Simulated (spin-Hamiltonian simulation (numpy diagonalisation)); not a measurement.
# Eu²⁺: resonance fields against angle

Each point is a computed resonance of Eu²⁺ at 9.5 GHz for one direction of the field in the zy plane; larger points absorb more strongly. Spin S = 7/2; g = 1.9942; D = 248 MHz. Nuclei are left out.

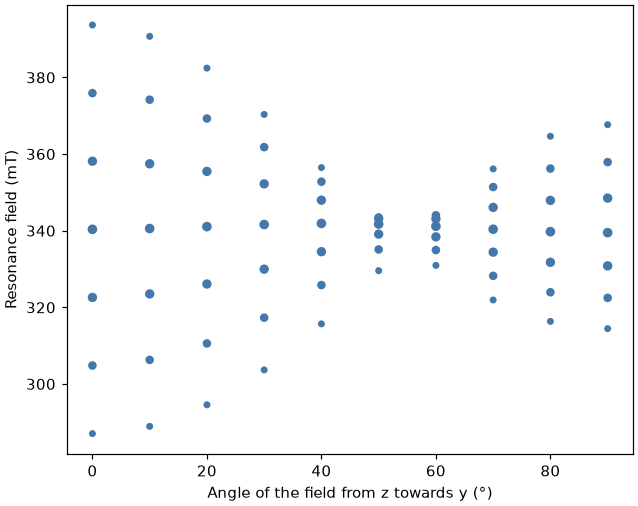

A spin of 7/2 has seven allowed transitions in a strong field. With the field along z the lines run from 287.0 to 393.7 mT. Among the angles drawn the pattern is narrowest at 60°, near the magic angle of 54.7° at which 3 cos²θ − 1, and with it the first-order shift by D, vanishes.
